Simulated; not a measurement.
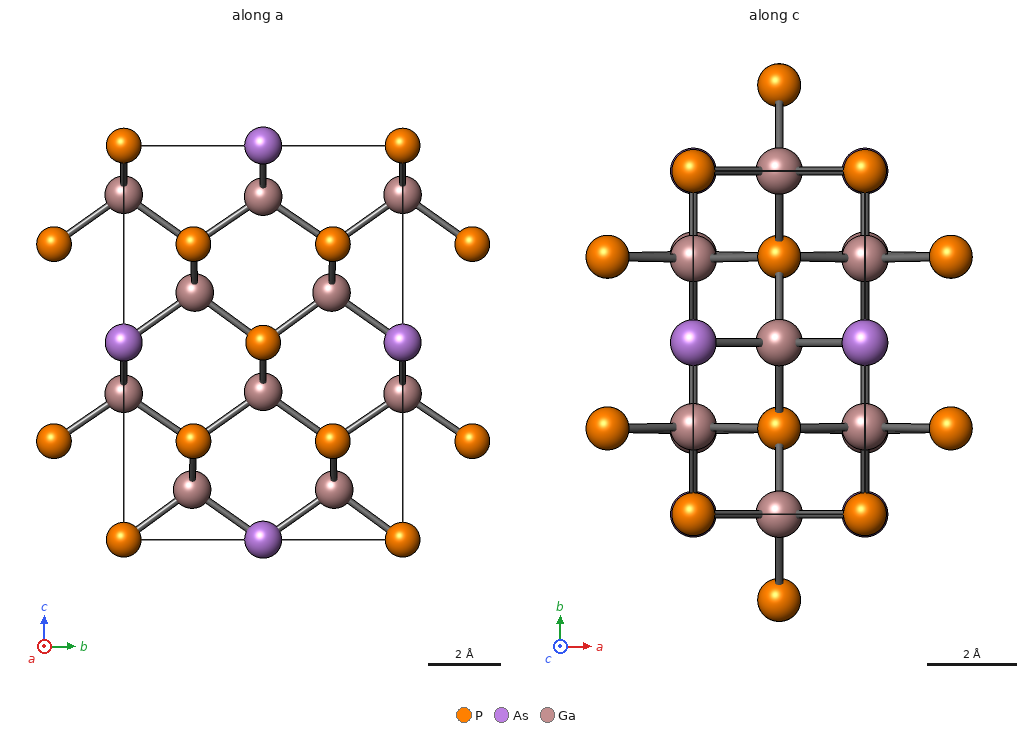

The crystal in a ball-and-stick representation, seen along the a axis and along the c axis. The conventional unit cell is drawn as a box. Some neighbours outside the box are added.

Ga$_{4}$AsP$_{3}$, space group Amm2 (No. 38), a = 3.89 Å, b = 7.79 Å, c = 11.00 Å, α = 90.00°, β = 90.00°, γ = 90.00°.

Theory: difference of finished runs, DFT, PBE with spin-orbit coupling, plane waves, PAW. Numerical settings: a kinetic-energy cutoff of 420 eV.

Classify it as metallic or gapped, with the value.

A semiconductor at this level, with a gap of 1.27 eV.

Provenance: a structure type filled with these elements by a generator (whether the compound takes this form wasn't checked). Earlier steps of the study, as a rule a relaxation of our own, may have changed the cell and positions, so they can lie some per cent off the listed ones. The program was used for an electronic-structure calculation on it.
